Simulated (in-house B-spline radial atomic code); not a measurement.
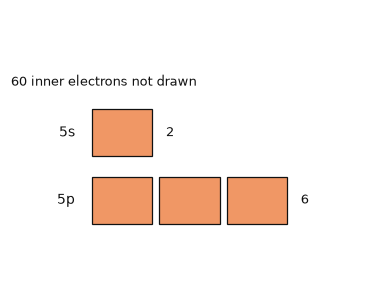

The outer shells of the closed core: a box for each of the 2l + 1 orbitals, shaded by the share of the shell that is filled, with the electron count at the right.

# At¹⁵⁺: many-body perturbation calculation

System: At¹⁵⁺, core [Xe] 4f14.
Method: configuration interaction of two valence electrons with many-body perturbation theory for the core (screened one- and two-electron correlation potentials), Breit and QED, no-pair Dirac, B-spline basis (in-house B-spline radial atomic code).

**The input**
```
basis_form = 3
Z = 85
core_configuration = [Xe] 4f14
rms_radius = 5.539118752509976
mass_number = 210
speed_of_light = 137.035999084
box_radius = 5.294
lmax = 6
intervals = 59
virtual_cutoff = 14450.0
```

Hardware: 1 CPU thread, shared host.

The run was one of a batch that the task file lists, launched with:
```bash
python <driver script> task.json out
```

The program writes its results to a structured record and prints no log; tables and figures of this report are taken from that record.

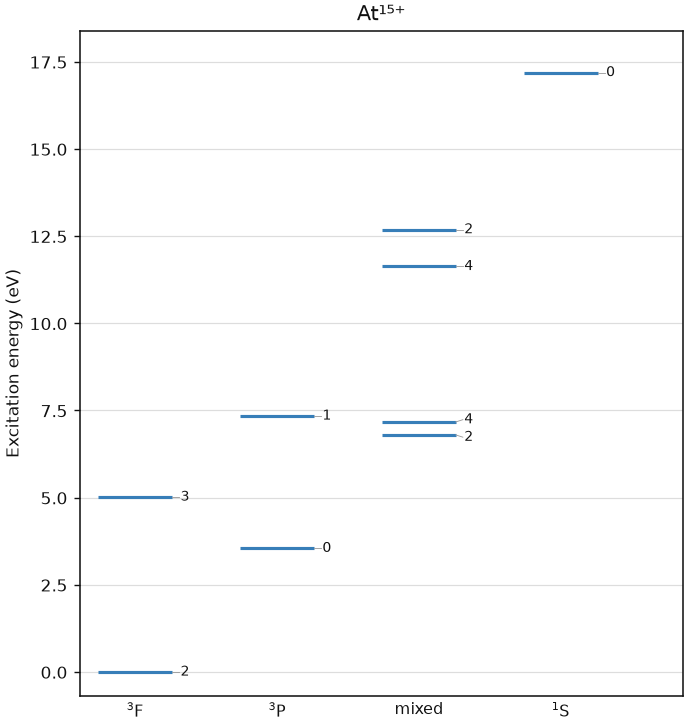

Levels of At¹⁵⁺ (astatine, Z = 85), two electrons outside the core [Xe] 4f¹⁴. CI+MBPT: configuration interaction in the frozen-core Dirac–Hartree–Fock potential with screened core-valence correlation, Breit and QED terms; computed with a B-spline radial code. The lowest level is 5d² ³F₂. The first excited level, 5d² ³P₀, lies at 3.55 eV. All levels drawn have even parity, so no electric dipole line joins them. The ionisation energy is 312.7 eV, against 310.2 eV from CI without core-valence correlation and a tabulated theoretical value of 311.0 eV.

```csv
Level,E (eV)
5d² ³F₂,0
5d² ³P₀,3.546
5d² ³F₃,5.015
"5d² J = 2 (even, mixed, level 4)",6.799
"5d² J = 4 (even, mixed, level 5)",7.171
5d² ³P₁,7.343
"5d² J = 4 (even, mixed, level 7)",11.63
"5d² J = 2 (even, mixed, level 8)",12.69
5d² ¹S₀,17.19
```

**Results in brief**

- outcome: converged
- wall time: 1.8 min
